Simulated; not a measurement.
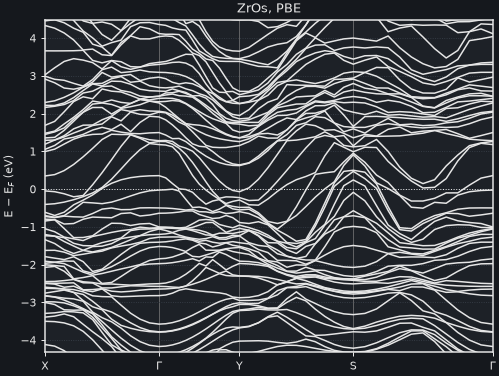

Band structure. Energies are counted from the Fermi level.

The material is a (110) slab cut from ZrOs (Pm-3m), ended by ZrOs planes, 10 atoms in the cell.

Computed with an electronic-structure code: DFT PBE, scalar-relativistic, plane waves, PAW, no spin polarisation, 11×8×1 k mesh, Gaussian smearing of 0.1 eV.

**Is there a gap at the Fermi level?**

A metal: bands cross the Fermi level along this path.

**On which lines of the path do bands cross the Fermi level?**

Bands cross the Fermi level on every line of the path.

Spin-orbit coupling is left out, which matters for Os.

Run time: the PBE single point behind this took 76 s on 4 threads of Intel Xeon Platinum 8259CL (Skylake/Cascade Lake). Shared host; development build.
